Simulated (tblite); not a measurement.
## Geometry relaxation, with input and output: C$_{6}$H$_{14}$OS (part 1 of 2)

System: C$_{6}$H$_{14}$OS (3-methyl-1-(methylsulfinyl)butane).
Method: GFN2-xTB geometry optimisation, gas phase (tblite 0.8.0).

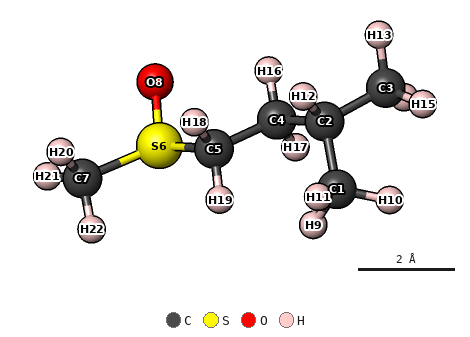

Fig. 1: The starting structure (ball-and-stick view, seen at a tilt; atoms are numbered from 1 in the order of the input). Bond lengths as drawn: C–C 1.50 to 1.52 Å, C–H 1.09 to 1.13 Å, C–S 1.78 to 1.81 Å and O–S 1.51 Å.

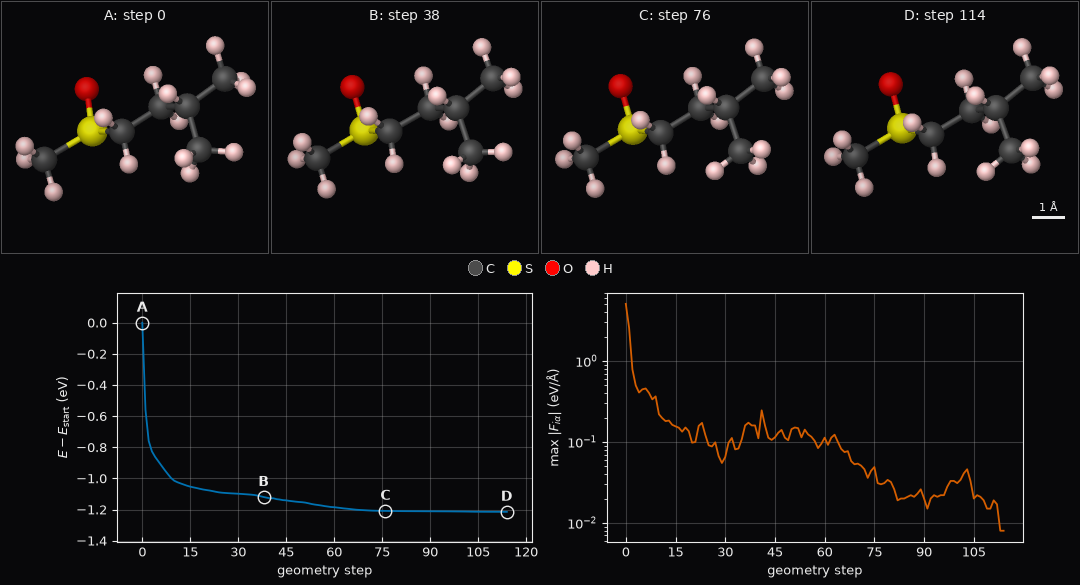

Fig. 2: Frames of the relaxation (ball-and-stick view, seen at a tilt) above the curves, on which the letters mark them (steps are counted from 0).

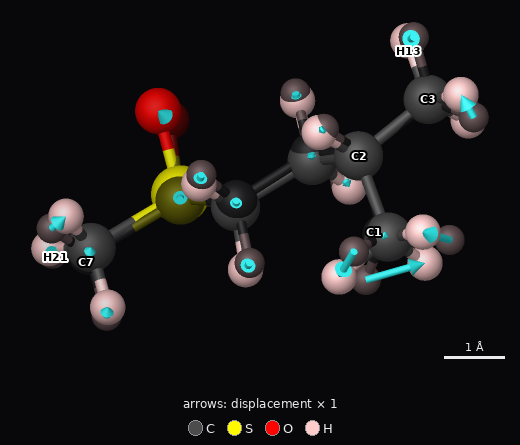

Fig. 3: Start (faint) and end (solid) with the displacements as teal arrows, at true length (ball-and-stick view, seen at a tilt). The two geometries are laid on each other by the best rigid fit. H9 moves most after the best rigid fit: 1.04 Å. By element the largest moves are H 1.04 Å, O 0.40 Å, S 0.28 Å, C 0.20 Å. Among the contacts that change: C5–S6 1.777 → 1.860 Å, S6–O8 1.509 → 1.463 Å, S6–C7 1.806 → 1.851 Å, C1–H10 1.128 → 1.088 Å. Among the angles that change: C5–S6–C7 111.5° → 94.8°, C5–S6–O8 115.4° → 105.8°, C7–S6–O8 113.4° → 106.0°. The energy falls by 1.214 eV in 114 geometry steps. Largest force component: 5.1 eV/Å at the start, 0.008 eV/Å at the end. (Atoms are counted from 1 in the order of the input.)

The input and output of the run follow.

### Input
```
{"job": {"kind": "relax", "xc": "GFN2-xTB", "basis": "xTB"}, "charge": 0, "multiplicity": 1}
C     -1.771600    -1.386600    -0.210800
C     -1.620700     0.119400    -0.158700
C     -2.798500     0.763800     0.513200
C     -0.311800     0.524100     0.477300
C      0.844000    -0.054500    -0.314800
S      2.358100     0.450400     0.467400
C      3.802200    -0.173800    -0.420000
O      2.452400     1.916200     0.811600
H     -0.952500    -1.897800     0.347300
H     -2.734200    -1.696000     0.289100
H     -1.742300    -1.754100    -1.256600
H     -1.604400     0.453800    -1.209400
H     -2.917100     1.814100     0.112200
H     -2.766000     0.787600     1.603200
H     -3.713200     0.184600     0.192400
H     -0.230500     1.607700     0.496400
H     -0.260800     0.151800     1.537100
H      0.813600     0.304800    -1.377700
H      0.824500    -1.156600    -0.316800
H      3.829500     0.198400    -1.456600
H      4.763000     0.141400     0.048300
H      3.726000    -1.279300    -0.367100
```

The first line tells a small driver script what to run in tblite; the rest is the geometry in Å.

Launch command:
```bash
OMP_NUM_THREADS=1 python <driver script> task.json out
```

### What the program printed
```
step      E/eV     max force
  0    -741.17355    5.243
  1    -741.73349    2.823
  2    -741.93234    0.955
  3    -741.99900    0.702
  4    -742.03461    0.546
  5    -742.06288    0.627
  6    -742.09127    0.563
  7    -742.11926    0.476
  8    -742.14551    0.428
  9    -742.17070    0.398
 10    -742.18825    0.238
 11    -742.19782    0.234
 12    -742.20552    0.190
 13    -742.21288    0.210
 14    -742.22008    0.208
 15    -742.22613    0.168
 16    -742.23077    0.152
 17    -742.23509    0.166
 18    -742.23993    0.161
 19    -742.24433    0.142
 20    -742.24766    0.111
 21    -742.25080    0.122
 22    -742.25467    0.182
 23    -742.25910    0.192
 24    -742.26282    0.132
 25    -742.26513    0.094
 26    -742.26666    0.090
 27    -742.26809    0.101
 28    -742.26935    0.069
 29    -742.27042    0.065
 30    -742.27153    0.079
 31    -742.27290    0.099
 32    -742.27441    0.113
 33    -742.27587    0.100
 34    -742.27745    0.106
 35    -742.27969    0.116
 36    -742.28320    0.165
 37    -742.28795    0.194
 38    -742.29295    0.174
 39    -742.29727    0.171
 40    -742.30070    0.132
 41    -742.30097    0.297
 42    -742.30630    0.171
 43    -742.30886    0.118
 44    -742.31266    0.109
 45    -742.31405    0.117
 46    -742.31745    0.136
 47    -742.31992    0.148
 48    -742.32246    0.118
 49    -742.32442    0.139
 50    -742.32601    0.177
 51    -742.32867    0.153
 52    -742.33301    0.149
 53    -742.33784    0.114
 54    -742.34140    0.142
 55    -742.34416    0.128
 56    -742.34722    0.117
 57    -742.35092    0.115
 58    -742.35377    0.095
 59    -742.35682    0.153
 60    -742.35795    0.123
 61    -742.36055    0.114
 62    -742.36301    0.147
 63    -742.36576    0.146
 64    -742.36768    0.111
 65    -742.36980    0.093
 66    -742.37221    0.090
 67    -742.37436    0.084
 68    -742.37566    0.069
 69    -742.37683    0.066
 70    -742.37805    0.065
 71    -742.37926    0.056
 72    -742.38018    0.050
 73    -742.38076    0.046
 74    -742.38115    0.053
 75    -742.38152    0.054
 76    -742.38187    0.037
 77    -742.38224    0.030
 78    -742.38246    0.034
 79    -742.38277    0.036
 80    -742.38303    0.032
 81    -742.38326    0.029
 82    -742.38342    0.023
 83    -742.38354    0.021
 84    -742.38365    0.021
 85    -742.38374    0.023
 86    -742.38384    0.026
 87    -742.38396    0.023
 88    -742.38409    0.029
 89    -742.38422    0.032
 90    -742.38431    0.026
 91    -742.38440    0.022
 92    -742.38451    0.025
 93    -742.38462    0.027
 94    -742.38473    0.021
 95    -742.38483    0.026
 96    -742.38495    0.028
 97    -742.38513    0.032
 98    -742.38534    0.035
 99    -742.38555    0.036
100    -742.38573    0.031
101    -742.38597    0.038
102    -742.38632    0.049
103    -742.38673    0.046
104    -742.38704    0.033
105    -742.38720    0.025
106    -742.38732    0.024
107    -742.38743    0.023
108    -742.38752    0.021
109    -742.38758    0.017
110    -742.38762    0.017
111    -742.38767    0.020
112    -742.38772    0.018
113    -742.38776    0.010
114    -742.38778    0.009
```

### Trajectory as extended XYZ (Å, eV, eV/Å), 22 of the 115 frames kept, from step=0 to step=114
```
22
Properties=species:S:1:pos:R:3:forces:R:3 step=0 energy=-741.17355
C    -1.7716   -1.3866   -0.2108   -0.2670  -1.4980   0.5680
C    -1.6207    0.1194   -0.1587    0.1310  -0.0500  -0.6650
C    -2.7985    0.7638    0.5132   -1.7040   0.8200  -0.7670
C    -0.3118    0.5241    0.4773    0.3730  -0.3030   0.8140
C     0.8440   -0.0545   -0.3148   -0.5050   0.3320  -2.4420
S     2.3581    0.4504    0.4674    1.1020   0.6130   5.0890
C     3.8022   -0.1738   -0.4200    0.9750  -0.0690  -1.5750
O     2.4524    1.9162    0.8116   -0.2550  -1.2210  -1.7000
H    -0.9525   -1.8978    0.3473   -0.6990   0.2670  -0.3600
H    -2.7342   -1.6960    0.2891    0.9860   0.1200  -0.7210
H    -1.7423   -1.7541   -1.2566   -0.1860   0.0700   0.7500
H    -1.6044    0.4538   -1.2094   -0.0050   0.1890   0.1950
H    -2.9171    1.8141    0.1122    0.0410  -0.9920   0.7020
H    -2.7660    0.7876    1.6032    0.1660  -0.0650  -0.2610
H    -3.7132    0.1846    0.1924    0.6930   0.8190   0.4550
H    -0.2305    1.6077    0.4964    0.0850   0.1180   0.0800
H    -0.2608    0.1518    1.5371   -0.0080   0.3170  -0.8410
H     0.8136    0.3048   -1.3777   -0.1950  -0.2930   0.6110
H     0.8245   -1.1566   -0.3168    0.2910   0.5270   0.0560
H     3.8295    0.1984   -1.4566    0.0190  -0.3970   0.2070
H     4.7630    0.1414    0.0483   -1.0210  -0.1090  -0.0190
H     3.7260   -1.2793   -0.3671   -0.0160   0.8050  -0.1750
22
Properties=species:S:1:pos:R:3:forces:R:3 step=5 energy=-742.06288
C    -1.7751   -1.4113   -0.1974   -0.0610  -0.2160   0.0160
C    -1.6277    0.1120   -0.1762    0.0720   0.0140  -0.0990
C    -2.8268    0.7737    0.4908   -0.1620   0.1120  -0.0400
C    -0.3024    0.5205    0.4630    0.1350   0.0050   0.0890
C     0.8804   -0.0346   -0.3246    0.0160  -0.0580  -0.0620
S     2.4069    0.4209    0.6813   -0.1070   0.0640  -0.3990
C     3.7927   -0.1658   -0.4344   -0.0150  -0.1030  -0.0020
O     2.4446    1.8794    0.7041    0.0830   0.1080  -0.0490
H    -0.9754   -1.9057    0.3482   -0.0560   0.0000   0.0400
H    -2.7131   -1.7155    0.2582   -0.0200  -0.0470  -0.0250
H    -1.7603   -1.7745   -1.2209   -0.0110  -0.1290   0.0080
H    -1.6033    0.4685   -1.2085   -0.0210   0.0120  -0.1430
H    -2.9283    1.8018    0.1490    0.0050   0.0200   0.0930
H    -2.7537    0.7803    1.5741    0.0880  -0.0910   0.0410
H    -3.7280    0.2304    0.2103   -0.0520   0.1570   0.0260
H    -0.2231    1.6075    0.5023    0.0100   0.0450  -0.0540
H    -0.2539    0.1584    1.4946   -0.0250  -0.0370  -0.0380
H     0.8281    0.3140   -1.3669    0.4470   0.0980   0.4280
H     0.8540   -1.1228   -0.3268    0.1450  -0.0050  -0.0130
H     3.8071    0.1872   -1.4672   -0.3250   0.0500   0.3210
H     4.7179    0.1431    0.0521   -0.1500   0.0360  -0.0200
H     3.7289   -1.2481   -0.3978    0.0050  -0.0330  -0.1200
22
Properties=species:S:1:pos:R:3:forces:R:3 step=11 energy=-742.19782
C    -1.7906   -1.4358   -0.2002   -0.0260   0.0830  -0.0030
C    -1.6359    0.1024   -0.2087    0.0110  -0.0240   0.0170
C    -2.8272    0.7853    0.4829    0.1010  -0.0420   0.0190
C    -0.3014    0.5118    0.4472   -0.0320  -0.0860  -0.0740
C     0.9134   -0.0423   -0.2909    0.1700   0.0780   0.0620
S     2.4083    0.4420    0.7093    0.0010   0.0110   0.0580
C     3.7486   -0.1953   -0.4165   -0.1820   0.1110   0.0960
O     2.4777    1.8999    0.6092    0.0420   0.0070  -0.0050
H    -1.0019   -1.9167    0.3736   -0.0110   0.0560   0.0140
H    -2.7322   -1.7420    0.2456   -0.0720   0.0940   0.0250
H    -1.7672   -1.8440   -1.2074    0.0570   0.0380  -0.0210
H    -1.6085    0.4599   -1.2465   -0.0280  -0.1280   0.0550
H    -2.9209    1.8311    0.1982    0.1970   0.0090   0.0080
H    -2.7166    0.7369    1.5628    0.0020  -0.0380   0.0440
H    -3.7664    0.3040    0.2177    0.0670  -0.0640  -0.0650
H    -0.2117    1.6040    0.4818   -0.0640  -0.1580  -0.0390
H    -0.2644    0.1450    1.4783   -0.1130   0.0280  -0.0370
H     1.0172    0.3912   -1.2823   -0.0430  -0.0250  -0.0540
H     0.9232   -1.1299   -0.3397   -0.0550   0.0720  -0.0400
H     3.6568    0.2312   -1.4072   -0.0560   0.0410  -0.0210
H     4.6605    0.1588    0.0536    0.0840  -0.0890  -0.0990
H     3.7289   -1.2780   -0.4537   -0.0500   0.0270   0.0610
22
Properties=species:S:1:pos:R:3:forces:R:3 step=16 energy=-742.23077
C    -1.8025   -1.4386   -0.1995    0.0350  -0.0230   0.0240
C    -1.6323    0.0875   -0.2151    0.0150  -0.0040  -0.0470
C    -2.8047    0.7812    0.4884    0.0610  -0.0240  -0.0240
C    -0.3007    0.4908    0.4328   -0.0400   0.0900   0.0200
C     0.9381   -0.0335   -0.2818   -0.0980  -0.0190  -0.0220
S     2.4098    0.4631    0.7340    0.0410   0.0410   0.0470
C     3.7163   -0.1870   -0.4021    0.0750  -0.0100  -0.0370
O     2.4982    1.9168    0.5953   -0.0310   0.0310   0.0620
H    -1.0162   -1.9037    0.3865   -0.0200  -0.0900   0.0780
H    -2.7537   -1.7184    0.2446   -0.0080  -0.0380  -0.0570
H    -1.7544   -1.8477   -1.2055   -0.0410  -0.0350   0.0260
H    -1.6192    0.4253   -1.2548   -0.0070   0.0350  -0.0560
H    -2.8556    1.8338    0.2161    0.0610  -0.0230   0.0460
H    -2.7061    0.7115    1.5703    0.0120  -0.0420  -0.0360
H    -3.7440    0.3112    0.2001    0.0320   0.0820  -0.0210
H    -0.2294    1.5767    0.4627   -0.0130   0.1430  -0.0010
H    -0.2987    0.1415    1.4690    0.0560  -0.0620  -0.0050
H     1.0536    0.4051   -1.2716   -0.0700   0.0120   0.0020
H     0.9319   -1.1172   -0.3524    0.0810  -0.0580   0.0030
H     3.5965    0.2528   -1.3856   -0.0390  -0.0200  -0.0130
H     4.6610    0.1373    0.0213    0.0480   0.0360  -0.0040
H     3.7018   -1.2690   -0.4458   -0.1500  -0.0220   0.0120
22
Properties=species:S:1:pos:R:3:forces:R:3 step=22 energy=-742.25467
C    -1.8010   -1.4499   -0.1931   -0.0390  -0.1070  -0.0040
C    -1.6217    0.0741   -0.2312    0.0370  -0.0350   0.0110
C    -2.7727    0.7757    0.4839   -0.0800   0.0500  -0.0060
C    -0.3034    0.4964    0.4233    0.1270  -0.0470   0.0240
C     0.9451   -0.0228   -0.2759    0.0080   0.0290  -0.0800
S     2.4150    0.4903    0.7546   -0.0330   0.0200  -0.0930
C     3.7023   -0.1786   -0.3983   -0.0200  -0.0040  -0.0620
O     2.4984    1.9443    0.6190   -0.0220   0.0060   0.0480
H    -1.0445   -1.9296    0.4246   -0.0280   0.0300  -0.0190
H    -2.7704   -1.7135    0.2215   -0.0200  -0.0020   0.0030
H    -1.7499   -1.8741   -1.1923    0.0770  -0.0440   0.0070
H    -1.6241    0.4063   -1.2741    0.0440  -0.0030  -0.0140
H    -2.7740    1.8371    0.2495   -0.0050   0.0320   0.0390
H    -2.6868    0.6645    1.5625    0.0050  -0.0490  -0.0040
H    -3.7232    0.3521    0.1699   -0.0480   0.0720  -0.0260
H    -0.2474    1.5880    0.4537    0.0200  -0.0550   0.0170
H    -0.3027    0.1304    1.4539    0.0190   0.0480   0.0270
H     1.0459    0.4194   -1.2681    0.0320  -0.0310   0.0580
H     0.9638   -1.1110   -0.3508   -0.0070   0.1130   0.0550
H     3.5440    0.2580   -1.3809    0.0560  -0.0620   0.0570
H     4.6764    0.1242   -0.0148   -0.1580  -0.0780  -0.0460
H     3.6206   -1.2620   -0.4299    0.0350   0.1180   0.0080
22
Properties=species:S:1:pos:R:3:forces:R:3 step=27 energy=-742.26809
C    -1.8073   -1.4681   -0.1915    0.0150   0.0620   0.0090
C    -1.6143    0.0593   -0.2387   -0.0210   0.0120   0.0180
C    -2.7593    0.7781    0.4775    0.0220  -0.0270   0.0020
C    -0.2966    0.4907    0.4206   -0.0570   0.0100   0.0000
C     0.9543   -0.0062   -0.2782    0.0150  -0.0040   0.0560
S     2.4111    0.5127    0.7573   -0.0090  -0.0050   0.0220
C     3.6757   -0.1712   -0.4055   -0.0240   0.0100   0.0070
O     2.4918    1.9681    0.6429    0.0010   0.0070  -0.0200
H    -1.0705   -1.9438    0.4506    0.0050   0.0300   0.0360
H    -2.7892   -1.7156    0.2039   -0.0070  -0.0060  -0.0400
H    -1.7245   -1.9107   -1.1813    0.0270   0.0180   0.0150
H    -1.6102    0.3885   -1.2840    0.0340  -0.0340   0.0260
H    -2.7222    1.8483    0.2865    0.0270  -0.0080   0.0230
H    -2.6770    0.6179    1.5504   -0.0740  -0.0060   0.0080
H    -3.7242    0.4064    0.1420   -0.0060   0.0120  -0.0300
H    -0.2505    1.5816    0.4529   -0.0160   0.0050  -0.0020
H    -0.2926    0.1343    1.4544    0.0150  -0.0170   0.0040
H     1.0562    0.4315   -1.2684    0.0060  -0.0040  -0.0330
H     0.9875   -1.0906   -0.3350   -0.0060  -0.0440  -0.0290
H     3.5204    0.2536   -1.3878    0.0120   0.0150  -0.0990
H     4.6578    0.1029   -0.0406    0.0420   0.0320   0.0490
H     3.5732   -1.2482   -0.4207   -0.0040  -0.0590  -0.0220
22
Properties=species:S:1:pos:R:3:forces:R:3 step=33 energy=-742.27587
C    -1.8034   -1.4665   -0.1828   -0.0040  -0.0470   0.0130
C    -1.6128    0.0564   -0.2301    0.0070  -0.0130  -0.0100
C    -2.7610    0.7775    0.4772    0.0130   0.0060  -0.0190
C    -0.2972    0.4894    0.4264    0.0040   0.0000   0.0230
C     0.9550   -0.0046   -0.2745   -0.0400  -0.0090  -0.0370
S     2.4103    0.5214    0.7521    0.0320  -0.0260  -0.0230
C     3.6669   -0.1673   -0.4220    0.0160   0.0000   0.0180
O     2.4842    1.9782    0.6472    0.0010  -0.0340  -0.0510
H    -1.0854   -1.9306    0.4879   -0.0210  -0.0200   0.0500
H    -2.7992   -1.7193    0.1706   -0.0180   0.0030   0.0140
H    -1.6861   -1.9147   -1.1660    0.0700   0.0080  -0.0090
H    -1.5864    0.3698   -1.2785   -0.0720   0.0700   0.0000
H    -2.6825    1.8514    0.3207   -0.0310  -0.0100   0.0230
H    -2.7192    0.5850    1.5484   -0.0270  -0.0170  -0.0430
H    -3.7274    0.4435    0.1038    0.0510   0.0270  -0.0300
H    -0.2614    1.5806    0.4561    0.0360   0.0070   0.0130
H    -0.2810    0.1314    1.4589   -0.0230   0.0000   0.0330
H     1.0570    0.4264   -1.2686   -0.0200   0.0250  -0.0070
H     0.9919   -1.0902   -0.3364   -0.0160  -0.0010   0.0240
H     3.5296    0.2448   -1.4171    0.0070   0.0120   0.0810
H     4.6452    0.1032   -0.0369    0.0020  -0.0150  -0.0560
H     3.5524   -1.2461   -0.4294    0.0330   0.0350  -0.0090
22
Properties=species:S:1:pos:R:3:forces:R:3 step=38 energy=-742.29295
C    -1.7889   -1.4729   -0.1572   -0.0130   0.0960  -0.0200
C    -1.6106    0.0537   -0.2112   -0.0090   0.0340   0.0050
C    -2.7684    0.7817    0.4714   -0.0130  -0.0600   0.0190
C    -0.2949    0.4843    0.4447   -0.0170   0.0220  -0.0060
C     0.9464   -0.0141   -0.2753    0.0430   0.0270   0.0960
S     2.4180    0.5153    0.7300   -0.1170   0.0500   0.0290
C     3.6682   -0.1674   -0.4405    0.0010   0.0000  -0.0150
O     2.4763    1.9700    0.5958    0.0360   0.0510   0.0130
H    -1.1411   -1.9128    0.6018   -0.0750   0.0190  -0.0980
H    -2.8150   -1.7291    0.0998    0.0300  -0.0020  -0.0830
H    -1.5584   -1.9151   -1.1261    0.0270  -0.0640   0.1600
H    -1.5926    0.3789   -1.2575    0.0100  -0.0480  -0.0040
H    -2.6267    1.8592    0.4019   -0.0430  -0.0550   0.0300
H    -2.8320    0.5053    1.5224    0.0330   0.0170  -0.0180
H    -3.7112    0.5247   -0.0059   -0.0110   0.0260  -0.0100
H    -0.2587    1.5751    0.4765    0.0700   0.0140   0.0010
H    -0.2798    0.1278    1.4790    0.0160  -0.0140  -0.0210
H     1.0476    0.4353   -1.2625   -0.0680  -0.0740   0.0110
H     0.9818   -1.1000   -0.3321   -0.0360   0.0250  -0.0470
H     3.5432    0.2522   -1.4286   -0.0670   0.0950  -0.0910
H     4.6407    0.1086   -0.0543    0.1200  -0.0670   0.0200
H     3.5458   -1.2414   -0.4649    0.0840  -0.0940   0.0280
22
Properties=species:S:1:pos:R:3:forces:R:3 step=43 energy=-742.30886
C    -1.7828   -1.4670   -0.1412    0.0030  -0.0130  -0.0020
C    -1.6094    0.0569   -0.1993   -0.0060   0.0070  -0.0100
C    -2.7777    0.7785    0.4678    0.0020   0.0060   0.0010
C    -0.2948    0.4865    0.4594    0.0120   0.0040  -0.0030
C     0.9406   -0.0149   -0.2669   -0.0120  -0.0170  -0.0360
S     2.4149    0.5229    0.7184    0.1130   0.0150  -0.0300
C     3.6708   -0.1667   -0.4589    0.0090   0.0000   0.0080
O     2.4740    1.9765    0.5688    0.0120   0.0190   0.0180
H    -1.1978   -1.8978    0.6681   -0.0310   0.0380   0.0610
H    -2.8226   -1.7350    0.0291   -0.0120   0.0310  -0.0820
H    -1.4596   -1.9325   -1.0683    0.0060  -0.0250  -0.0160
H    -1.5916    0.3763   -1.2466    0.0510  -0.0310  -0.0310
H    -2.5959    1.8502    0.4708   -0.0350   0.0320   0.0260
H    -2.9049    0.4480    1.4957    0.0010  -0.0160  -0.0030
H    -3.6976    0.5934   -0.0823   -0.0230  -0.0350   0.0600
H    -0.2419    1.5769    0.4926   -0.0040   0.0080   0.0110
H    -0.2737    0.1234    1.4911   -0.0200   0.0090  -0.0090
H     1.0219    0.4257   -1.2590   -0.0230  -0.0140  -0.0200
H     0.9694   -1.0995   -0.3330   -0.0040  -0.0180   0.0250
H     3.5422    0.2690   -1.4458   -0.0230  -0.0310   0.0880
H     4.6511    0.0936   -0.0699   -0.0310  -0.0150  -0.0310
H     3.5546   -1.2451   -0.4834    0.0150   0.0450  -0.0250
```

Time and hardware: the GFN2-xTB geometry optimisation behind this (22 atoms in its input) took 0.88 s on one thread of Arm Neoverse V1, with a peak memory of 0.18 GiB. The host was shared, so the time is rough.
